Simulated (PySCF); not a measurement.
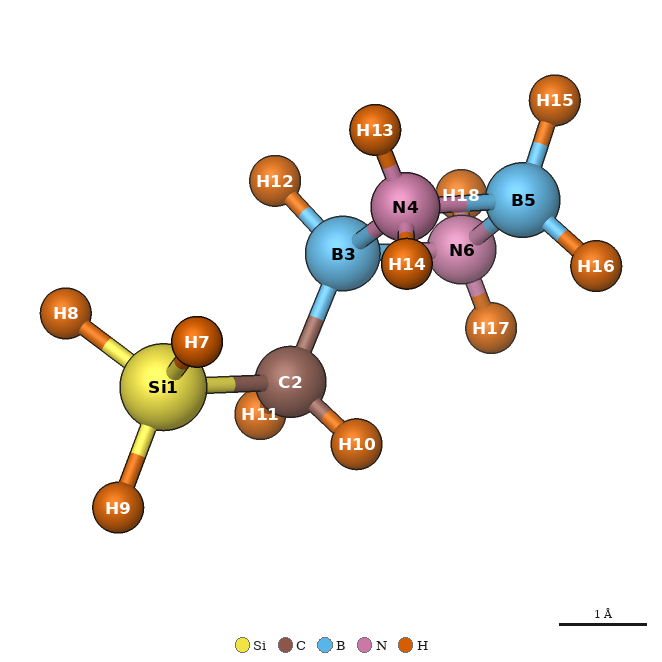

The atoms are numbered. Computed geometry: PBE0-D3(BJ)/def2-SVP optimisation. No frequency run is at hand to confirm it as a minimum.

How are the neighbours of atom 2 arranged?

Answer. C2 has 4 neighbours (Si1 at 1.87, B3 at 1.61, H10 at 1.11, H11 at 1.10 Å); the arrangement is tetrahedral.

What is the geometry at Si1?

Answer. Si1 has 4 neighbours (C2 at 1.87, H7 at 1.50, H8 at 1.50, H9 at 1.50 Å); the arrangement is tetrahedral.

What is the dihedral angle N4–B5–N6–B3?

Answer. 1° in size, that is syn (eclipsed).

The PBE0-D3(BJ)/def2-SVP geometry optimisation behind this (18 atoms in its input) needed 41 s (wall time) on one thread (processor not recorded).
